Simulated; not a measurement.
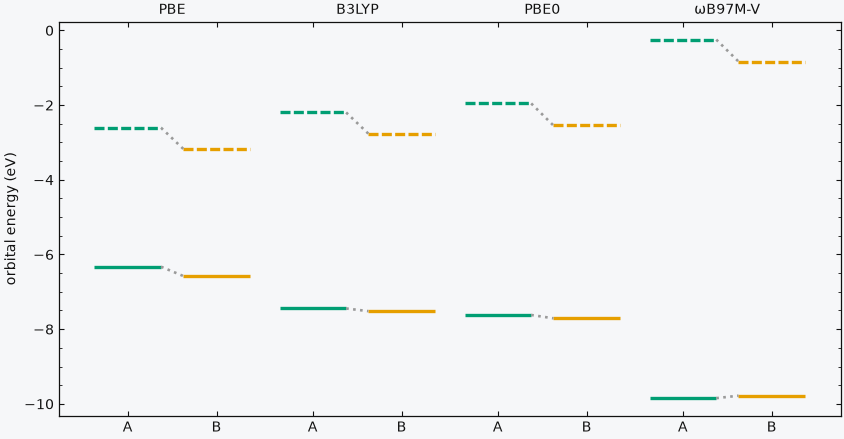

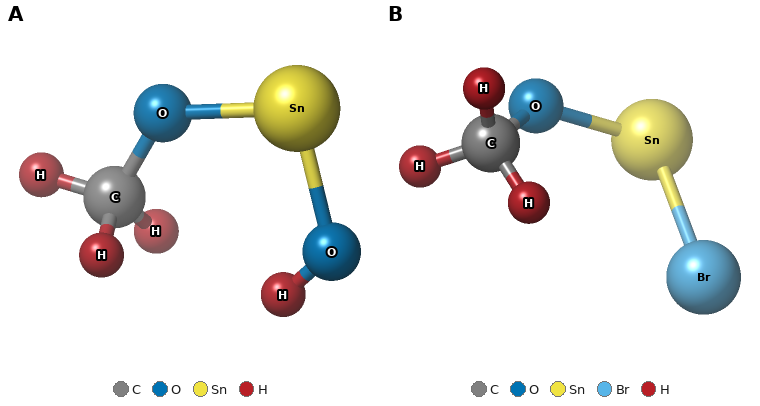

One change: A, CH₄O₂Sn (SMILES C[O][Sn][OH]), becomes B, CH₃BrOSn (SMILES C[O][Sn][Br]). OH on Sn is replaced by Br. HOMO (solid) and LUMO (dashed) computed in def2-TZVPP at PBE0-D4/def2-TZVP geometries, both minima by their frequencies, gas phase.

**What does the change do to HOMO and LUMO?**

PBE: the HOMO falls by 0.25 eV, the LUMO falls by 0.57 eV, and the separation goes from 3.72 to 3.40 eV. B3LYP: the HOMO falls by 0.07 eV, the LUMO falls by 0.57 eV, and the separation goes from 5.25 to 4.75 eV. PBE0: the HOMO falls by 0.09 eV, the LUMO falls by 0.59 eV, and the separation goes from 5.66 to 5.16 eV. ωB97M-V: the HOMO rises by 0.07 eV, the LUMO falls by 0.59 eV, and the separation goes from 9.60 to 8.95 eV.

**Do the functionals agree on the effect?**

Not on every direction; the HOMO shift lies between −0.25 and 0.07 eV and the LUMO shift between −0.59 and −0.57 eV, while the separations themselves differ by up to 5.9 eV between functionals.

Known limits of this run: core potentials past krypton; spin-orbit coupling is left out, and with Sn it can shift these values; one conformer of each flexible molecule.
